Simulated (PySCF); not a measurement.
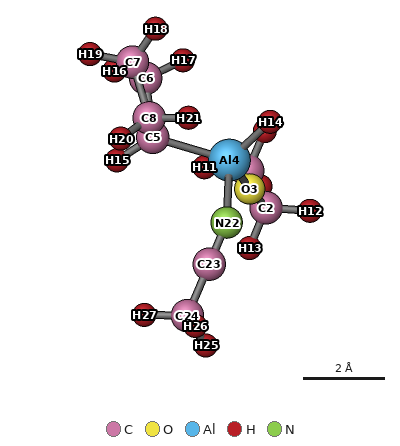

Fig. 1: The input geometry (ball-and-stick view, seen at a tilt; atoms are numbered from 1 in the order of the input). Sticks mark near contacts.

Geometry relaxation of C$_{8}$H$_{16}$AlNO

System: C$_{8}$H$_{16}$AlNO, SMILES CC#[N+][AlH-]([O]CC)[CH]1CCC1.
Method: PBE0-D3(BJ)/ma-def2-SVP geometry optimisation, gas phase (PySCF 2.14.0).

Input file
```
{"job": {"xc": "PBE0", "basis": "ma-def2-SVP", "d3": "d3bj", "grid": 1, "kind": "geom"}, "charge": 0, "multiplicity": 1}
C      3.445165     0.169964     0.182680
C      2.925526    -1.062700    -0.549104
O      1.552712    -1.200254    -0.399011
Al    -0.073246    -1.259201    -0.077247
C     -1.334466     0.290818    -0.398770
C     -1.425043     1.146066     0.894666
C     -2.917147     0.821599     1.001546
C     -2.772008    -0.212006    -0.117932
H      3.227334     0.082113     1.244224
H      4.518638     0.268409     0.041434
H      2.946973     1.058299    -0.198345
H      3.422399    -1.959647    -0.155231
H      3.166915    -0.983200    -1.619101
H     -0.464565    -2.081547     1.160775
H     -1.329325     0.947693    -1.275982
H     -1.172332     2.202228     0.796960
H     -0.845885     0.724395     1.720644
H     -3.251201     0.435806     1.964768
H     -3.554936     1.661064     0.722952
H     -3.488720    -0.134828    -0.937054
H     -2.781931    -1.239870     0.258129
N     -0.766275    -2.352194    -1.616536
C     -0.857572    -2.458747    -2.755852
C     -0.989872    -2.593392    -4.169463
H     -0.028917    -2.880154    -4.596087
H     -1.733076    -3.355539    -4.403635
H     -1.301852    -1.638836    -4.593550
```

The first line tells a small driver script what to run in PySCF; the rest is the geometry in Å.

Machine: 1 CPU thread, shared host.

Launch command:
```bash
OMP_NUM_THREADS=1 python <driver script> task.json out
```

The program's output
```
step   0  E = -685.87733671  max force = 0.036276
step   1  E = -685.88655780  max force = 0.004339
step   2  E = -685.88867603  max force = 0.002265
step   3  E = -685.88985365  max force = 0.001930
step   4  E = -685.88840469  max force = 0.020714
step   5  E = -685.89078014  max force = 0.005337
step   6  E = -685.89127269  max force = 0.002564
step   7  E = -685.89196914  max force = 0.004050
step   8  E = -685.89218703  max force = 0.002997
step   9  E = -685.89256505  max force = 0.001809
step  10  E = -685.89263956  max force = 0.001837
step  11  E = -685.89270667  max force = 0.001110
step  12  E = -685.89273796  max force = 0.000657
step  13  E = -685.89277657  max force = 0.000665
step  14  E = -685.89280260  max force = 0.000678
step  15  E = -685.89282419  max force = 0.000749
step  16  E = -685.89283263  max force = 0.000514
step  17  E = -685.89283880  max force = 0.000480
step  18  E = -685.89284457  max force = 0.000473
step  19  E = -685.89285331  max force = 0.000484
step  20  E = -685.89286751  max force = 0.000563
step  21  E = -685.89287730  max force = 0.000598
step  22  E = -685.89288485  max force = 0.001476
step  23  E = -685.89302950  max force = 0.001384
step  24  E = -685.89312782  max force = 0.000999
step  25  E = -685.89321376  max force = 0.000536
step  26  E = -685.89328317  max force = 0.000633
step  27  E = -685.89333970  max force = 0.000698
step  28  E = -685.89335935  max force = 0.001850
step  29  E = -685.89343313  max force = 0.001142
step  30  E = -685.89346320  max force = 0.000660
step  31  E = -685.89350512  max force = 0.001293
step  32  E = -685.89354255  max force = 0.001149
step  33  E = -685.89360896  max force = 0.000650
step  34  E = -685.89366576  max force = 0.000318
step  35  E = -685.89354960  max force = 0.002053
step  36  E = -685.89369502  max force = 0.001167
step  37  E = -685.89369248  max force = 0.001228
step  38  E = -685.89370351  max force = 0.000669
step  39  E = -685.89372004  max force = 0.000404
step  40  E = -685.89373011  max force = 0.000549
step  41  E = -685.89372610  max force = 0.000621
step  42  E = -685.89372238  max force = 0.000506
step  43  E = -685.89372163  max force = 0.000373
step  44  E = -685.89372036  max force = 0.000343
step  45  E = -685.89372006  max force = 0.000346
optimisation converged
```

Trajectory as extended XYZ (Å, eV, eV/Å), 4 of the 46 frames kept, from step=0 to step=45
```
27
Properties=species:S:1:pos:R:3:forces:R:3 step=0 energy=-18663.67297
C     3.4452    0.1700    0.1827   -0.2867  -0.6401  -0.3907
C     2.9255   -1.0627   -0.5491   -0.8379   0.3357   0.3752
O     1.5527   -1.2003   -0.3990    1.8654   0.1155  -0.4757
Al   -0.0732   -1.2592   -0.0772   -1.2859   1.0146  -0.2472
C    -1.3345    0.2908   -0.3988    0.4287  -0.4491   0.3013
C    -1.4250    1.1461    0.8947   -0.1213  -0.0986  -0.1436
C    -2.9171    0.8216    1.0015    0.0418  -0.0858   0.0765
C    -2.7720   -0.2120   -0.1179    0.1080   0.0918   0.0344
H     3.2273    0.0821    1.2442   -0.0350   0.0119   0.4704
H     4.5186    0.2684    0.0414    0.4924   0.1178  -0.0091
H     2.9470    1.0583   -0.1983   -0.1509   0.4179  -0.1408
H     3.4224   -1.9596   -0.1552    0.2355  -0.2377   0.0159
H     3.1669   -0.9832   -1.6191    0.1698  -0.0382  -0.2519
H    -0.4646   -2.0816    1.1608   -0.3157  -0.4193   0.7733
H    -1.3293    0.9477   -1.2760    0.3097  -0.0828  -0.3018
H    -1.1723    2.2022    0.7970    0.1704   0.3565   0.0235
H    -0.8459    0.7244    1.7206    0.1749   0.0254   0.3683
H    -3.2512    0.4358    1.9648   -0.2113  -0.0819   0.3650
H    -3.5549    1.6611    0.7229   -0.2336   0.2874  -0.0731
H    -3.4887   -0.1348   -0.9371   -0.2643  -0.0590  -0.2979
H    -2.7819   -1.2399    0.2581   -0.2129  -0.3480   0.1116
N    -0.7663   -2.3522   -1.6165    0.2070   0.1064   0.2112
C    -0.8576   -2.4588   -2.7559   -0.1992  -0.2950  -0.0539
C    -0.9899   -2.5934   -4.1695    0.0039  -0.0054  -0.2686
H    -0.0289   -2.8801   -4.5961    0.2776  -0.0963  -0.1858
H    -1.7331   -3.3555   -4.4036   -0.2224  -0.2236  -0.1003
H    -1.3018   -1.6388   -4.5935   -0.1079   0.2798  -0.1860
27
Properties=species:S:1:pos:R:3:forces:R:3 step=15 energy=-18664.09441
C     2.8795    0.4519    0.4725   -0.0077   0.0037   0.0012
C     2.9757   -0.7448   -0.4614    0.0025  -0.0116  -0.0007
O     1.7704   -1.0588   -1.0686    0.0030   0.0141   0.0055
Al    0.1525   -1.3402   -0.4790    0.0048  -0.0278   0.0058
C    -1.0584    0.1963   -0.2186   -0.0224  -0.0076  -0.0259
C    -1.0762    0.9227    1.1590    0.0081   0.0007  -0.0051
C    -2.6073    1.0375    1.0548   -0.0046   0.0051  -0.0025
C    -2.5788   -0.0681   -0.0154    0.0089   0.0027   0.0084
H     2.1833    0.2513    1.3046    0.0015  -0.0022  -0.0013
H     3.8606    0.6973    0.9106    0.0038  -0.0007  -0.0006
H     2.5098    1.3377   -0.0675    0.0021  -0.0005  -0.0002
H     3.3712   -1.6136    0.1077   -0.0004   0.0004   0.0007
H     3.7275   -0.5292   -1.2456    0.0006   0.0004  -0.0010
H    -0.0581   -2.5747    0.5289    0.0090   0.0061   0.0080
H    -0.9270    0.9529   -1.0142    0.0003   0.0006   0.0024
H    -0.4968    1.8555    1.2509    0.0026  -0.0007   0.0034
H    -0.7768    0.2595    1.9897   -0.0025  -0.0019   0.0023
H    -3.2079    0.8691    1.9646    0.0006  -0.0024   0.0014
H    -2.9051    2.0055    0.6198   -0.0018   0.0012   0.0016
H    -3.2435    0.0474   -0.8882   -0.0007   0.0007  -0.0002
H    -2.7737   -1.0617    0.4266   -0.0020   0.0013  -0.0013
N    -0.5561   -2.1352   -2.2104   -0.0100   0.0385  -0.0101
C    -0.9499   -2.5518   -3.2079    0.0091  -0.0271   0.0136
C    -1.4326   -3.0865   -4.4610   -0.0046   0.0059  -0.0108
H    -0.5865   -3.4793   -5.0427   -0.0005   0.0015   0.0010
H    -2.1473   -3.8988   -4.2675   -0.0002  -0.0021   0.0019
H    -1.9317   -2.2950   -5.0379    0.0004   0.0018   0.0025
27
Properties=species:S:1:pos:R:3:forces:R:3 step=30 energy=-18664.11180
C     3.7703   -0.2873    0.2802   -0.0046   0.0094  -0.0023
C     3.0321   -0.8737   -0.9107   -0.0009   0.0050  -0.0106
O     1.7372   -0.3863   -1.0189    0.0073  -0.0089   0.0148
Al    0.2077   -0.8986   -0.3676   -0.0224   0.0223  -0.0142
C    -1.1989    0.4633   -0.1370   -0.0339  -0.0229  -0.0199
C    -1.4111    1.1779    1.2284    0.0088  -0.0050   0.0076
C    -2.9329    1.0639    1.0297    0.0079  -0.0095   0.0027
C    -2.6730   -0.0270   -0.0251   -0.0053   0.0078   0.0025
H     3.2679   -0.5586    1.2223   -0.0023  -0.0046   0.0065
H     4.8074   -0.6570    0.3275    0.0092  -0.0003  -0.0007
H     3.7955    0.8113    0.2128   -0.0015  -0.0005   0.0011
H     3.0483   -1.9823   -0.8328   -0.0075  -0.0009   0.0071
H     3.5887   -0.6257   -1.8361    0.0055  -0.0052  -0.0080
H     0.2466   -2.1358    0.6562    0.0111  -0.0018   0.0060
H    -1.1392    1.2291   -0.9321    0.0143   0.0054   0.0051
H    -0.9828    2.1859    1.3468    0.0020   0.0049   0.0016
H    -1.0694    0.5667    2.0816    0.0020  -0.0041   0.0015
H    -3.5554    0.8052    1.9027   -0.0054   0.0036   0.0012
H    -3.3463    1.9756    0.5687   -0.0004   0.0027  -0.0029
H    -3.2924   -0.0145   -0.9383    0.0004   0.0064   0.0004
H    -2.7472   -1.0372    0.4167    0.0015  -0.0017  -0.0058
N    -0.5964   -1.8444   -2.0088    0.0146   0.0033   0.0109
C    -1.0923   -2.3237   -2.9306   -0.0008  -0.0070   0.0055
C    -1.7166   -2.9283   -4.0857    0.0023  -0.0011  -0.0046
H    -0.9545   -3.1492   -4.8464    0.0002   0.0025  -0.0027
H    -2.2146   -3.8628   -3.7905   -0.0018  -0.0034  -0.0012
H    -2.4618   -2.2398   -4.5087   -0.0002   0.0034  -0.0016
27
Properties=species:S:1:pos:R:3:forces:R:3 step=45 energy=-18664.11878
C     4.0443   -0.2353   -0.3603   -0.0010  -0.0003  -0.0017
C     2.9066   -1.1869   -0.6804    0.0016  -0.0052  -0.0081
O     1.6816   -0.5372   -0.6448    0.0063   0.0095   0.0178
Al    0.0910   -0.9951   -0.1104   -0.0032  -0.0041  -0.0057
C    -1.2209    0.4574    0.1228    0.0009   0.0013  -0.0034
C    -1.6247    0.9308    1.5493    0.0011   0.0012   0.0004
C    -3.0787    1.0757    1.0665    0.0007   0.0004  -0.0003
C    -2.7296    0.1692   -0.1277   -0.0019  -0.0011   0.0037
H     3.9285    0.1792    0.6532    0.0005  -0.0001   0.0001
H     5.0186   -0.7473   -0.4171    0.0002  -0.0003   0.0008
H     4.0509    0.6065   -1.0699   -0.0002  -0.0001   0.0003
H     2.9358   -2.0411    0.0295    0.0005   0.0014   0.0022
H     3.0800   -1.6242   -1.6874   -0.0015  -0.0022   0.0015
H     0.0115   -2.2839    0.8447   -0.0026  -0.0006  -0.0011
H    -0.9230    1.3404   -0.4719   -0.0016  -0.0012  -0.0026
H    -1.1251    1.8274    1.9501    0.0002   0.0003  -0.0006
H    -1.5269    0.1280    2.3006   -0.0001   0.0004   0.0001
H    -3.8896    0.7587    1.7436   -0.0003   0.0000  -0.0005
H    -3.2884    2.1059    0.7355    0.0003   0.0006  -0.0001
H    -3.1474    0.4364   -1.1134   -0.0002   0.0004  -0.0001
H    -2.9976   -0.8834    0.0761    0.0003   0.0002  -0.0005
N    -0.6317   -1.8066   -1.8575   -0.0018   0.0001  -0.0007
C    -1.0241   -2.1906   -2.8695    0.0009   0.0002  -0.0021
C    -1.5125   -2.6679   -4.1438    0.0018  -0.0004   0.0009
H    -0.6700   -2.7927   -4.8390   -0.0002   0.0006   0.0001
H    -2.0186   -3.6345   -4.0110    0.0003  -0.0001   0.0000
H    -2.2230   -1.9418   -4.5638   -0.0009  -0.0008  -0.0002
```

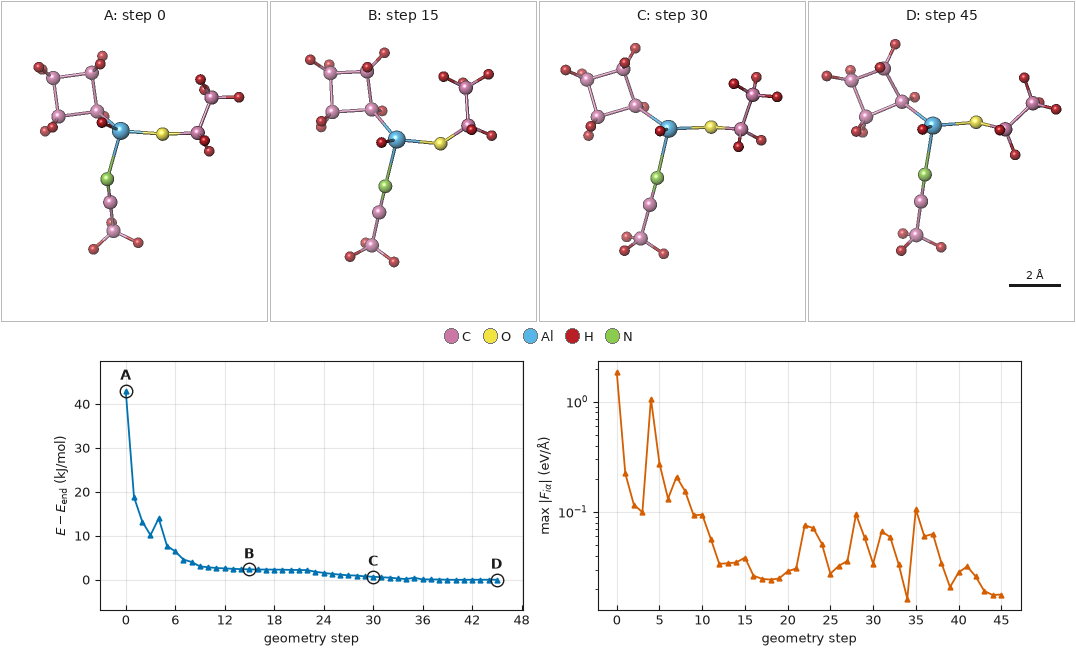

Fig. 2: Frames of the relaxation (ball-and-stick view, seen at a tilt) above the curves, on which the letters mark them (steps are counted from 0).

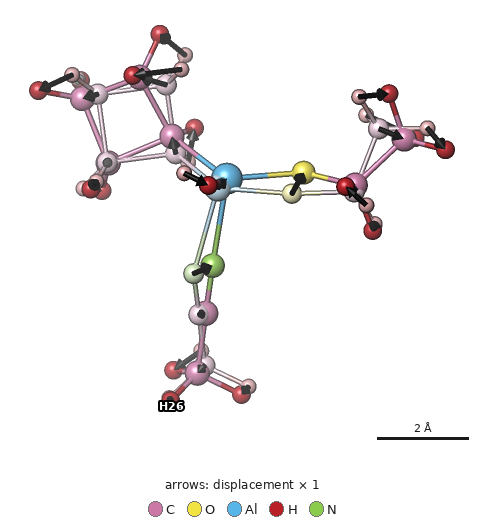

Fig. 3: Start (faint) and end (solid) with the displacements as black arrows, at true length (ball-and-stick view, seen at a tilt). The two geometries are laid on each other by the best rigid fit. The energy falls by 43.0 kJ/mol in 45 geometry steps. Largest force component: 1.9 eV/Å at the start, 0.018 eV/Å at the end. H17 moves most after the best rigid fit: 1.22 Å. Largest moves by element: H 1.22 Å, O 0.84 Å, C 0.76 Å, N 0.63 Å, Al 0.34 Å. Distances before and after: O3–Al4 1.659 → 1.739 Å, Al4–H14 1.537 → 1.606 Å, Al4–C5 2.024 → 1.971 Å, Al4–N22 2.011 → 2.058 Å. Among the angles that change: C2–O3–Al4 173.9° → 133.8°, Al4–N22–C23 146.9° → 176.1°, Al4–C5–H15 125.7° → 110.2°. (Atoms are counted from 1 in the order of the input.)

Summary

```csv
quantity,value
outcome,converged
total energy,−685.893720 hartree
dipole moment,8.18 D
point group,C1
wall time,25 min
peak memory,1.6 GiB
```

Remarks

Checks after the run noted: forces and energy converged, displacements not (flat surface).

Hardware: one thread of Intel Xeon 6975P-C. The machine was shared with other jobs.
